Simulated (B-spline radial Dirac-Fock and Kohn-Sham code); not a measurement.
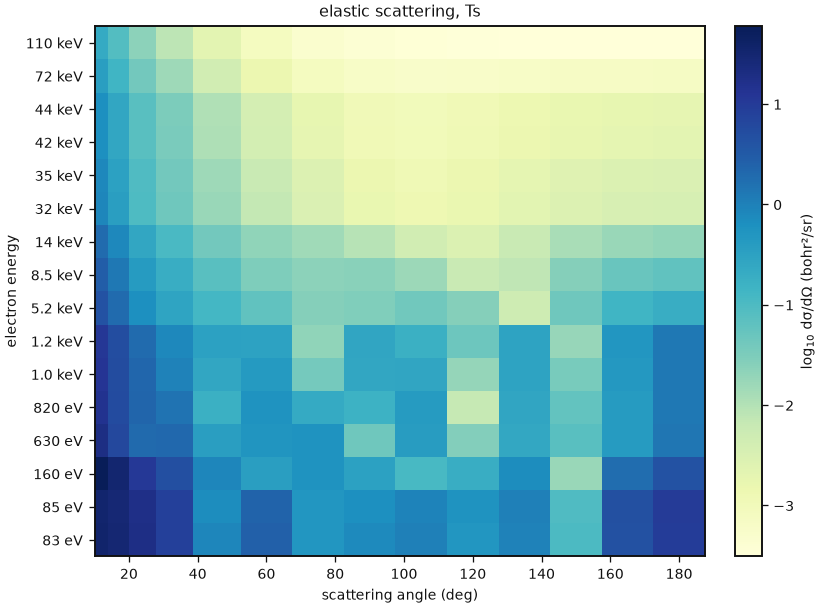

**Figure.** A map of the differential cross section for elastic electron scattering over angle and energy (one row an energy, not to scale). It refers to the tennessine atom. Level of theory: Dirac partial waves in the static Dirac–Fock field with Furness–McCarthy exchange, no polarisation or absorption; calculated with a radial B-spline solver.

Describe what the figure shows.

The deepest dip lies at 157 eV and 150° (0.017 bohr²/sr). Marked minima (at least 40 % below the values at larger angles) show at 83 eV (45°, 75°, 120° and 150°); 160 eV (60°, 105° and 150°); 630 eV (45°, 90°, 120° and 150°); 1.0 keV (45°, 75°, 120° and 150°); 1.2 keV (75°, 120° and 150°), and at further energies up to 44 keV; above that any minima are shallower. At 90° the cross section goes from 0.76 bohr²/sr at 83 eV to 3.9 × 10⁻⁴ at 110 keV. The model is rough under about 200 eV.
